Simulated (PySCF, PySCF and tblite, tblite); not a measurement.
# 3-pentyn-1-ol (C₅H₈O): conformers and averaged spectra, part 4 of 4

PySCF and tblite. Atoms count from 0.

## 21. Couplings, conformer 3: B3LYP/pcJ-1

The job: settings as JSON, then the geometry in Å.

```
{"job": {"xc": "B3LYP", "basis": "pcJ-1", "kind": "j"}, "charge": 0, "multiplicity": 1}
C      2.496520     1.286139    -0.794401
C      1.148591     0.951473    -0.363712
C      0.023701     0.673664    -0.008081
C     -1.330659     0.330206     0.406814
C     -2.206701    -0.224869    -0.718690
O     -2.315914     0.630089    -1.816651
H      2.549132     2.318071    -1.175762
H      3.215024     1.198753     0.035804
H      2.833550     0.615410    -1.600347
H     -1.820455     1.225053     0.835611
H     -1.297570    -0.408307     1.227107
H     -1.766372    -1.160889    -1.095658
H     -3.196692    -0.482068    -0.288548
H     -2.634813     1.483683    -1.505463
```

Standard output:

```text
coarse grid: 11480 points
cycle   1  E = -270.3543025895  dE =  6.151e-01  |g| = 7.345e-01  |ddm| = 3.188e+00
cycle   2  E = -270.2584704930  dE =  9.583e-02  |g| = 1.046e+00  |ddm| = 1.633e+00
cycle   3  E = -270.4574714176  dE = -1.990e-01  |g| = 1.113e-01  |ddm| = 1.069e+00
cycle   4  E = -270.4594694151  dE = -1.998e-03  |g| = 4.669e-02  |ddm| = 1.217e-01
cycle   5  E = -270.4598453403  dE = -3.759e-04  |g| = 2.585e-02  |ddm| = 5.130e-02
cycle   6  E = -270.4599940937  dE = -1.488e-04  |g| = 6.983e-03  |ddm| = 2.071e-02
cycle   7  E = -270.4600058020  dE = -1.171e-05  |g| = 5.770e-04  |ddm| = 5.643e-03
cycle   8  E = -270.4600058607  dE = -5.870e-08  |g| = 2.612e-04  |ddm| = 6.688e-04
final grid: 110224 points
cycle   9  E = -270.5205276236  dE = -1.259e-04  |g| = 5.404e-03  |ddm| = 2.395e-02
cycle  10  E = -270.5205254846  dE =  2.139e-06  |g| = 5.951e-03  |ddm| = 8.099e-03
cycle  11  E = -270.5205335204  dE = -8.036e-06  |g| = 7.891e-04  |ddm| = 4.677e-03
cycle  12  E = -270.5205335709  dE = -5.045e-08  |g| = 5.709e-04  |ddm| = 9.769e-04
cycle  13  E = -270.5205336293  dE = -5.848e-08  |g| = 1.025e-04  |ddm| = 4.433e-04
cycle  14  E = -270.5205336315  dE = -2.191e-09  |g| = 3.964e-05  |ddm| = 9.251e-05
cycle  15  E = -270.5205336319  dE = -3.452e-10  |g| = 1.025e-05  |ddm| = 3.216e-05
converged SCF energy = -270.5205336319

Indirect spin-spin couplings (Hz)
  i      j    bonds     total        FC       PSO       DSO        SD
  0 C    1 C    1     78.510    79.971    -1.629     0.168         -
  0 C    2 C    2     13.280    13.595    -0.183    -0.132         -
  0 C    3 C    3      1.446     1.468     0.041    -0.063         -
  0 C    4 C    4     -0.977    -0.968     0.027    -0.037         -
  0 C    6 H    1    137.453   135.729     1.189     0.535         -
  0 C    7 H    1    137.060   135.326     1.200     0.534         -
  0 C    8 H    1    137.512   135.792     1.184     0.536         -
  0 C    9 H    4     -1.793    -1.775     0.202    -0.221         -
  0 C   10 H    4     -1.883    -1.863     0.205    -0.224         -
  1 C    2 C    1    201.851   193.487     8.207     0.157         -
  1 C    3 C    2     11.969    12.252    -0.169    -0.114         -
  1 C    4 C    3      2.127     2.238    -0.065    -0.046         -
  1 C    6 H    2    -10.765   -10.660     0.101    -0.206         -
  1 C    7 H    2    -10.813   -10.713     0.110    -0.210         -
  1 C    8 H    2    -10.892   -10.793     0.105    -0.203         -
  1 C    9 H    3      4.763     4.424     0.700    -0.361         -
  1 C   10 H    3      4.831     4.508     0.692    -0.369         -
  1 C   11 H    4     -0.215    -0.146     0.028    -0.097         -
  1 C   12 H    4      1.683     1.600     0.445    -0.362         -
  2 C    3 C    1     78.925    80.406    -1.706     0.225         -
  2 C    4 C    2     -4.350    -4.281    -0.102     0.034         -
  2 C    5 O    3     -0.001    -0.059     0.069    -0.011         -
  2 C    6 H    3      5.273     4.984     0.672    -0.383         -
  2 C    7 H    3      5.317     5.019     0.684    -0.387         -
  2 C    8 H    3      5.381     5.092     0.671    -0.383         -
  2 C    9 H    2     -9.548    -9.443    -0.035    -0.070         -
  2 C   10 H    2    -11.182   -11.077    -0.009    -0.097         -
  2 C   11 H    3      3.768     3.692    -0.013     0.089         -
  2 C   12 H    3     12.172    12.175     0.391    -0.393         -
  3 C    4 C    1     35.887    36.184    -0.524     0.227         -
  3 C    5 O    2      0.129    -0.382     0.498     0.013         -
  3 C    6 H    4     -1.861    -1.839     0.183    -0.205         -
  3 C    7 H    4     -1.893    -1.873     0.181    -0.202         -
  3 C    8 H    4     -1.881    -1.857     0.183    -0.207         -
  3 C    9 H    1    131.747   129.921     0.959     0.867         -
  3 C   10 H    1    133.555   131.817     0.905     0.833         -
  3 C   11 H    2     -2.797    -2.731     0.039    -0.105         -
  3 C   12 H    2      2.700     2.822    -0.027    -0.095         -
  3 C   13 H    3      1.593     1.488     0.065     0.039         -
  4 C    5 O    1     20.928    21.208    -0.184    -0.095         -
  4 C    6 H    5      0.389     0.412     0.120    -0.143         -
  4 C    7 H    5      2.857     2.877     0.156    -0.175         -
  4 C    8 H    5      2.825     2.845     0.065    -0.085         -
  4 C    9 H    2     -6.262    -6.213     0.029    -0.077         -
  4 C   10 H    2     -1.327    -1.359     0.096    -0.064         -
  4 C   11 H    1    151.447   150.482     0.021     0.944         -
  4 C   12 H    1    143.628   142.543     0.156     0.929         -
  4 C   13 H    2     -3.159    -3.195     0.614    -0.578         -
  5 O    9 H    3     -1.951    -1.721    -0.304     0.074         -
  5 O   10 H    3     -3.266    -3.511    -0.042     0.287         -
  5 O   11 H    2    -15.899   -15.310    -0.704     0.115         -
  5 O   12 H    2     -2.907    -2.530    -0.590     0.213         -
  5 O   13 H    1    -70.861   -57.846   -12.682    -0.334         -
  6 H    7 H    2    -17.752   -17.804     2.807    -2.754         -
  6 H    8 H    2    -17.950   -18.003     2.790    -2.737         -
  6 H    9 H    5      5.107     5.190     0.439    -0.523         -
  6 H   10 H    5      5.259     5.350     0.908    -1.000         -
  6 H   11 H    6     -0.157    -0.083     0.498    -0.571         -
  6 H   12 H    6     -0.170    -0.097     0.760    -0.832         -
  7 H    8 H    2    -17.930   -17.981     2.801    -2.750         -
  7 H    9 H    5      0.717     0.800     0.645    -0.728         -
  7 H   10 H    5      5.197     5.279     0.436    -0.518         -
  7 H   11 H    6     -0.240    -0.175     0.472    -0.537         -
  8 H    9 H    5      4.960     5.052     0.919    -1.011         -
  8 H   10 H    5      0.747     0.836     0.684    -0.772         -
  8 H   11 H    6     -0.238    -0.193    -0.081     0.036         -
  8 H   12 H    6      0.300     0.371     0.701    -0.771         -
  9 H   10 H    2    -19.780   -19.919     2.078    -1.938         -
  9 H   11 H    3     14.443    14.554     2.683    -2.794         -
  9 H   12 H    3      5.472     5.537     0.185    -0.250         -
 10 H   11 H    3      2.850     2.894     0.266    -0.310         -
 10 H   12 H    3      1.776     1.824     0.084    -0.132         -
 10 H   13 H    4     -0.973    -0.869     1.745    -1.848         -
 11 H   12 H    2    -12.582   -12.616     2.054    -2.021         -
 11 H   13 H    3     17.952    18.054     4.520    -4.622         -
 12 H   13 H    3      0.847     1.044     1.091    -1.288         -
```

Run time: 35 s. Hardware: 1 thread of Intel Xeon, shared host; peak memory 1.1 GiB.

This run: HOMO -6.88 eV, LUMO 0.66 eV; dipole 1.49 D.

## 22. Couplings, conformer 4: B3LYP/pcJ-1

The job: settings as JSON, then the geometry in Å.

```
{"job": {"xc": "B3LYP", "basis": "pcJ-1", "kind": "j"}, "charge": 0, "multiplicity": 1}
C     -3.014391    -0.444702     0.016286
C     -1.630922     0.000056    -0.040596
C     -0.479941     0.378145    -0.088879
C      0.913085     0.801187    -0.134767
C      1.865791    -0.227651     0.456730
O      3.162090     0.296748     0.368126
H     -3.646942     0.284909     0.546152
H     -3.433101    -0.579842    -0.993471
H     -3.101477    -1.407135     0.544784
H      1.045097     1.750231     0.412095
H      1.219556     1.001031    -1.175639
H      1.567750    -0.432871     1.504002
H      1.759323    -1.178780    -0.101726
H      3.776845    -0.344487     0.735772
```

Standard output:

```text
coarse grid: 11480 points
cycle   1  E = -270.3626291944  dE =  6.118e-01  |g| = 7.222e-01  |ddm| = 3.179e+00
cycle   2  E = -270.2821845438  dE =  8.044e-02  |g| = 1.002e+00  |ddm| = 1.610e+00
cycle   3  E = -270.4609990837  dE = -1.788e-01  |g| = 1.064e-01  |ddm| = 1.047e+00
cycle   4  E = -270.4629590204  dE = -1.960e-03  |g| = 3.757e-02  |ddm| = 1.248e-01
cycle   5  E = -270.4632961633  dE = -3.371e-04  |g| = 8.190e-03  |ddm| = 4.089e-02
cycle   6  E = -270.4632975767  dE = -1.413e-06  |g| = 7.684e-03  |ddm| = 9.981e-03
cycle   7  E = -270.4633119292  dE = -1.435e-05  |g| = 4.252e-04  |ddm| = 5.169e-03
cycle   8  E = -270.4633119610  dE = -3.184e-08  |g| = 2.067e-04  |ddm| = 4.306e-04
final grid: 110224 points
cycle   9  E = -270.5223120414  dE = -1.271e-04  |g| = 5.554e-03  |ddm| = 2.196e-02
cycle  10  E = -270.5223099433  dE =  2.098e-06  |g| = 6.021e-03  |ddm| = 8.589e-03
cycle  11  E = -270.5223183724  dE = -8.429e-06  |g| = 9.178e-04  |ddm| = 4.908e-03
cycle  12  E = -270.5223183677  dE =  4.763e-09  |g| = 8.853e-04  |ddm| = 1.223e-03
cycle  13  E = -270.5223185369  dE = -1.693e-07  |g| = 2.096e-04  |ddm| = 6.512e-04
cycle  14  E = -270.5223185469  dE = -9.996e-09  |g| = 2.193e-05  |ddm| = 1.561e-04
cycle  15  E = -270.5223185470  dE = -6.617e-11  |g| = 1.072e-05  |ddm| = 2.485e-05
converged SCF energy = -270.5223185470

Indirect spin-spin couplings (Hz)
  i      j    bonds     total        FC       PSO       DSO        SD
  0 C    1 C    1     78.438    79.885    -1.613     0.166         -
  0 C    2 C    2     13.276    13.599    -0.188    -0.135         -
  0 C    3 C    3      1.421     1.446     0.037    -0.063         -
  0 C    4 C    4     -1.264    -1.260     0.023    -0.027         -
  0 C    6 H    1    137.503   135.782     1.190     0.531         -
  0 C    7 H    1    137.534   135.814     1.190     0.531         -
  0 C    8 H    1    136.948   135.213     1.202     0.533         -
  0 C    9 H    4     -1.896    -1.877     0.202    -0.220         -
  0 C   10 H    4     -1.894    -1.875     0.202    -0.220         -
  1 C    2 C    1    200.035   191.832     8.052     0.151         -
  1 C    3 C    2     12.112    12.425    -0.197    -0.115         -
  1 C    4 C    3      3.088     3.195    -0.072    -0.035         -
  1 C    5 O    4     -1.265    -1.206    -0.093     0.034         -
  1 C    6 H    2    -10.804   -10.704     0.114    -0.214         -
  1 C    7 H    2    -10.756   -10.653     0.112    -0.214         -
  1 C    8 H    2    -10.706   -10.610     0.114    -0.210         -
  1 C    9 H    3      4.984     4.658     0.695    -0.369         -
  1 C   10 H    3      4.931     4.608     0.691    -0.368         -
  1 C   11 H    4     -0.262    -0.209     0.012    -0.066         -
  1 C   12 H    4     -0.263    -0.211     0.017    -0.069         -
  1 C   13 H    5      0.653     0.613     0.328    -0.288         -
  2 C    3 C    1     77.148    78.628    -1.701     0.222         -
  2 C    4 C    2     -0.023    -0.048    -0.017     0.042         -
  2 C    5 O    3     -8.372    -8.416     0.009     0.034         -
  2 C    6 H    3      5.109     4.821     0.678    -0.391         -
  2 C    7 H    3      5.166     4.876     0.682    -0.392         -
  2 C    8 H    3      5.492     5.200     0.685    -0.393         -
  2 C    9 H    2    -10.834   -10.734     0.000    -0.100         -
  2 C   10 H    2    -10.804   -10.704     0.001    -0.100         -
  2 C   11 H    3      1.655     1.585    -0.060     0.129         -
  2 C   12 H    3      1.527     1.459    -0.054     0.122         -
  2 C   13 H    4      2.625     2.639     0.378    -0.392         -
  3 C    4 C    1     41.399    41.729    -0.559     0.229         -
  3 C    5 O    2    -14.006   -14.183     0.184    -0.007         -
  3 C    6 H    4     -1.874    -1.854     0.181    -0.200         -
  3 C    7 H    4     -1.872    -1.853     0.182    -0.201         -
  3 C    8 H    4     -1.784    -1.762     0.183    -0.205         -
  3 C    9 H    1    137.642   135.994     0.769     0.879         -
  3 C   10 H    1    137.614   135.963     0.773     0.878         -
  3 C   11 H    2     -2.921    -2.873     0.049    -0.098         -
  3 C   12 H    2     -2.930    -2.881     0.049    -0.098         -
  3 C   13 H    3     12.948    12.977     0.716    -0.746         -
  4 C    5 O    1     19.335    20.230    -0.801    -0.094         -
  4 C    6 H    5      1.810     1.818     0.126    -0.134         -
  4 C    7 H    5      1.281     1.289     0.118    -0.126         -
  4 C    8 H    5      4.857     4.860     0.032    -0.035         -
  4 C    9 H    2     -7.469    -7.447     0.056    -0.078         -
  4 C   10 H    2     -7.423    -7.396     0.052    -0.078         -
  4 C   11 H    1    146.127   145.100     0.076     0.951         -
  4 C   12 H    1    146.027   144.998     0.078     0.951         -
  4 C   13 H    2     -2.119    -2.170     0.662    -0.612         -
  5 O    8 H    6     -0.268    -0.283    -0.056     0.071         -
  5 O    9 H    3     -1.876    -1.779    -0.067    -0.030         -
  5 O   10 H    3     -1.680    -1.585    -0.069    -0.025         -
  5 O   11 H    2     -2.777    -2.358    -0.632     0.213         -
  5 O   12 H    2     -2.744    -2.324    -0.634     0.213         -
  5 O   13 H    1    -73.729   -60.795   -12.635    -0.299         -
  6 H    7 H    2    -17.714   -17.764     2.814    -2.764         -
  6 H    8 H    2    -17.967   -18.018     2.803    -2.752         -
  6 H    9 H    5      6.920     6.999     0.388    -0.467         -
  6 H   10 H    5      1.878     1.962     0.776    -0.860         -
  6 H   11 H    6     -0.168    -0.115     0.283    -0.335         -
  6 H   12 H    6     -0.205    -0.143     0.582    -0.645         -
  7 H    8 H    2    -17.931   -17.982     2.804    -2.753         -
  7 H    9 H    5      2.631     2.716     0.810    -0.895         -
  7 H   10 H    5      6.901     6.980     0.390    -0.469         -
  7 H   11 H    6     -0.188    -0.127     0.555    -0.616         -
  7 H   12 H    6     -0.155    -0.104     0.230    -0.281         -
  8 H    9 H    5      1.828     1.915     0.794    -0.881         -
  8 H   10 H    5      2.571     2.659     0.827    -0.915         -
  8 H   11 H    6     -0.240    -0.206    -0.111     0.076         -
  8 H   12 H    6     -0.241    -0.204    -0.069     0.032         -
  9 H   10 H    2    -18.383   -18.536     2.065    -1.913         -
  9 H   11 H    3      5.771     5.836     0.316    -0.381         -
  9 H   12 H    3     13.854    13.952     2.731    -2.829         -
  9 H   13 H    4     -0.367    -0.231     2.478    -2.614         -
 10 H   11 H    3     13.927    14.025     2.730    -2.828         -
 10 H   12 H    3      6.018     6.081     0.284    -0.347         -
 10 H   13 H    4     -0.415    -0.277     2.459    -2.597         -
 11 H   12 H    2     -8.096    -8.166     1.984    -1.915         -
 11 H   13 H    3      1.186     1.385     0.837    -1.036         -
 12 H   13 H    3      1.240     1.438     0.823    -1.021         -
```

Wall time 35 s (1 thread of Intel Xeon, shared host); peak memory 1.1 GiB.

In short: HOMO -6.93 eV, LUMO 1.01 eV; dipole 1.73 D.

## 23. Averages: properties at PBE0/pcSseg-1 in chloroform

The job: settings as JSON, then the geometry in Å.

```
{"job": {"study": "conf", "smiles": "CC#CCCO", "search": {"seed": 8528, "n_embed": 90, "ff_keep": 18, "window": 3.0, "nmax": 8, "temps": [220, 260, 298.15, 340, 380], "t_ref": 298.15, "order": 0.002, "geom": true}, "level": {"nmr": {"xc": "PBE0", "basis": "pcSseg-1", "solvent": "chloroform"}, "sp": {"xc": "PBE0", "basis": "def2-TZVP", "solvent": "chloroform"}, "j": {"xc": "B3LYP", "basis": "pcJ-1", "top": 4}}, "kind": "conf"}, "charge": 0, "multiplicity": 1}
C      2.909240    -0.352104    -0.403196
C      1.672456    -0.382733     0.361728
C      0.655889    -0.411807     1.024254
C     -0.616140    -0.431067     1.739175
C     -1.797864    -0.437370     0.765006
O     -1.776292     0.657053    -0.098995
H      2.759742    -0.744743    -1.421112
H      3.299121     0.673889    -0.492836
H      3.686712    -0.965164     0.078778
H     -0.686880     0.458989     2.387167
H     -0.669014    -1.314365     2.398229
H     -1.802680    -1.401227     0.216555
H     -2.738364    -0.383576     1.335532
H     -0.907725     0.664830    -0.521518
```

Standard output:

```text
conformer  sym    E(xTB)   E(DFT)   G(298.15 K)  weight  dipole/D
    1     C1      0.000    0.000    0.000   0.6040    2.127
    2     C1      0.832    0.798    0.661   0.1980    1.935
    3     C1      1.651    1.434    1.375   0.0593    1.752
    4     Cs      1.887    1.090    1.196   0.0803    1.951
    5     C1      3.231    1.718    1.384   0.0584    1.821

mean shielding (ppm) by class
class atoms           220 K      260 K   298.15 K      340 K      380 K
  0 C  0            180.637    180.637    180.636    180.636    180.635
  1 C  1             99.098     99.312     99.486     99.647     99.775
  2 C  2            102.659    102.669    102.662    102.643     102.62
  3 C  3            159.366    159.405     159.44    159.476    159.507
  4 C  4             121.46    121.279    121.136    121.009    120.911
  5 O  5            306.014    305.755    305.574    305.432    305.336
  6 H  6,7,8         29.292     29.295     29.298       29.3     29.302
  7 H  9,10          28.894     28.897     28.898       28.9     28.901
  8 H  11,12         27.692     27.683     27.674     27.666      27.66
  9 H  13             30.03     30.092     30.142     30.187     30.222
```

The search (ETKDG and KDG, MMFF94s, GFN2-xTB) embedded 90 structures, kept 7 distinct ones after the force field and 5 after xTB; 5 were carried on (window 3.0 kcal/mol at the search's own energies). Energies: PBE0/def2-TZVP in chloroform with D3(BJ).

Conformer by conformer (298 K):

```csv
no.,group,mirror pair,ΔE xTB,ΔE DFT,ΔG,weight (%),μ (D),C2–C3–C4–O5 (°),C3–C4–O5–H13 (°),"A, B, C (GHz)"
1,C1,yes,0.00,0.00,0.00,60.4,2.13,-58,54,"8.12, 1.70, 1.48"
2,C1,yes,0.83,0.80,0.66,19.8,1.94,-178,-66,"19.17, 1.21, 1.16"
3,C1,yes,1.65,1.43,1.38,5.9,1.75,-57,-55,"8.42, 1.60, 1.42"
4,Cs,no,1.89,1.09,1.20,8.0,1.95,-179,-180,"19.73, 1.21, 1.17"
5,C1,yes,3.23,1.72,1.38,5.8,1.82,-65,169,"8.71, 1.58, 1.41"
```

Energies in kcal/mol. ΔG holds xTB vibrations and rotation, symmetry numbers and mirror pairs.

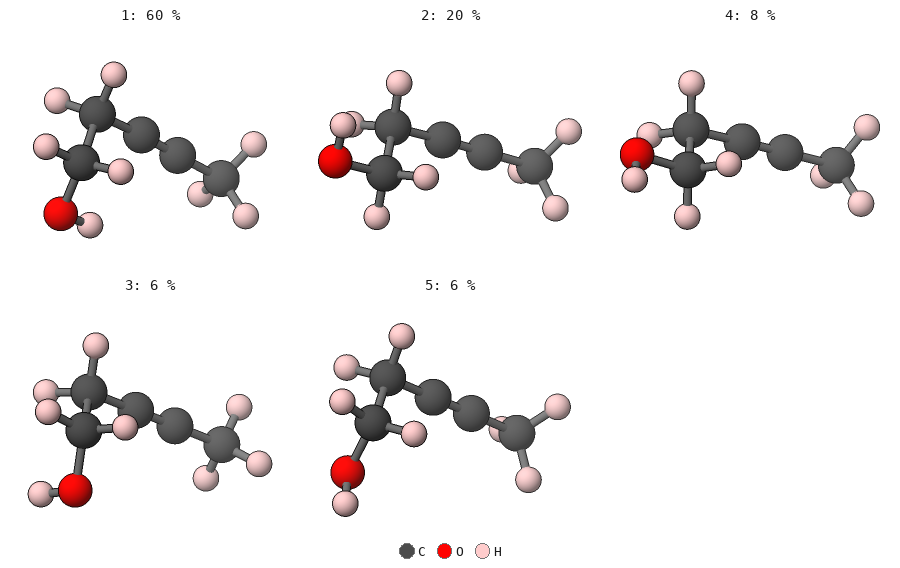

Conformers, most populated first.

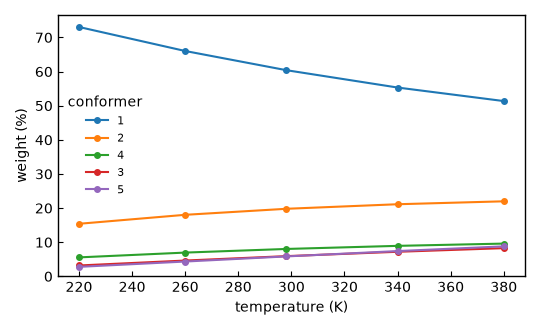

Weights against temperature.

Other ways of weighting, at the same temperature:

```csv
scheme,1,2,4,3,5,mean μ (D)
DFT free energy,60,20,8,6,6,2.04
"DFT energy, symmetry counted",67,18,5,6,4,2.05
DFT energy alone,64,17,10,6,4,2.04
"xTB energy, symmetry counted",75,18,2,5,0,2.07
xTB free energy,70,22,2,5,1,2.06
lowest conformer only,100,0,0,0,0,2.13
equal weights,20,20,20,20,20,1.92
conformers found from three starts alone,0,77,0,23,0,1.89
```

Shifts against references run at the same level (¹H TMS 31.25, ¹³C TMS 185.2, ¹⁷O H2O 341.0 ppm of shielding), by class of atoms, at 298 K:

```csv
atoms,environment,no. 1,no. 2,no. 4,average
C1,alkyne carbon,86.8,84.3,83.9,85.7
C2,alkyne carbon,82.8,80.8,81.6,82.5
C4,sp3 CH2 bonded to O,63.0,65.8,65.7,64.0
C3,propargylic sp3 CH2,25.9,26.5,23.6,25.7
C0,propargylic methyl carbon,4.5,4.5,4.5,4.5
"H11, H12",hydrogen on an sp3 CH2 bonded to O,3.52,3.60,3.71,3.57
"H9, H10",hydrogen on a propargylic sp3 CH2,2.36,2.30,2.38,2.35
"H6, H7, H8",hydrogen on a propargylic methyl carbon,1.97,1.91,1.91,1.95
H13,hydrogen on an alcohol oxygen,1.46,0.52,0.81,1.11
O5,alcohol oxygen,33.6,42.5,31.5,35.4
```

Couplings (Hz, B3LYP/pcJ-1; one pair named for each class), from conformers that hold 94 % of the weight:

```csv
pair,bonds,no. 1,no. 2,no. 4,average
C1–C2,1,194.9,199.7,200.0,196.8
C4–H11,1,148.4,149.2,146.1,148.3
C0–H6,1,137.8,137.4,137.3,137.6
C3–H9,1,136.7,135.9,137.6,136.4
C0–C1,1,77.5,78.3,78.4,77.8
C2–C3,1,75.0,75.5,77.2,75.5
O5–H13,1,-72.0,-70.7,-73.7,-71.8
C3–C4,1,34.8,36.9,41.4,35.9
H9–H10,2,-18.4,-17.9,-18.4,-18.4
H6–H7,2,-18.0,-17.9,-17.9,-17.9
H11–H12,2,-11.9,-13.4,-8.1,-11.9
C1–H6,2,-10.7,-10.8,-10.8,-10.7
C2–H9,2,-10.3,-11.0,-10.8,-10.5
O5–H11,2,-9.2,-8.9,-2.8,-8.6
C4–H9,2,-3.8,-6.8,-7.5,-4.7
C4–H13,2,-3.4,-3.2,-2.1,-3.2
H11–H13,3,9.1,10.4,1.2,8.7
H9–H11,3,7.8,5.7,5.9,7.2
H9–H12,3,4.2,13.7,13.9,7.0
C2–H11,3,7.5,1.4,1.6,5.8
C2–H6,3,5.3,5.3,5.3,5.3
C1–H9,3,4.9,4.9,5.0,4.9
C3–H13,3,2.0,0.0,12.9,2.5
O5–H9,3,-1.7,-0.9,-1.8,-1.6
C0–H9,4,-1.8,-1.9,-1.9,-1.8
C3–H6,4,-1.8,-1.8,-1.8,-1.8
```

Effective distances for nuclear Overhauser effects, ⟨r⁻⁶⟩^(−1/6) over all pairs of two classes (Å): H11···H13 2.49; H9···H11 2.59; H9···H13 2.99.

## 24. Outcome

This closing draws on all 4 parts.

| quantity | value |
| --- | --- |
| conformers | 5; the first in weight is no. 1 (C1), 60 % at 298 K |
| root-mean-square dipole | 2.04 D |
| averaged ¹³C shifts (PBE0/pcSseg-1 in chloroform) | 85.7, 82.5, 64.0, 25.7, 4.5 ppm |
| averaged ¹H shifts (PBE0/pcSseg-1 in chloroform) | 3.57, 2.35, 1.95, 1.11 ppm |

**Reading.** At 298 K conformer 1 holds 60 % of the ensemble (73 % at 220 K, 51 % at 380 K). Among conformers over 5 %, H13 differs by 1.29 ppm, while the average moves by 0.19 ppm from 220 to 380 K. Among vicinal couplings, C3–H13 differs most between the conformers listed (2.0 for no. 1, 0.0 for no. 2, 12.9 for no. 4; average 2.5 Hz). Protons on O, N, S or Se exchange and bind to solvent, so their values hold for the lone molecule only.
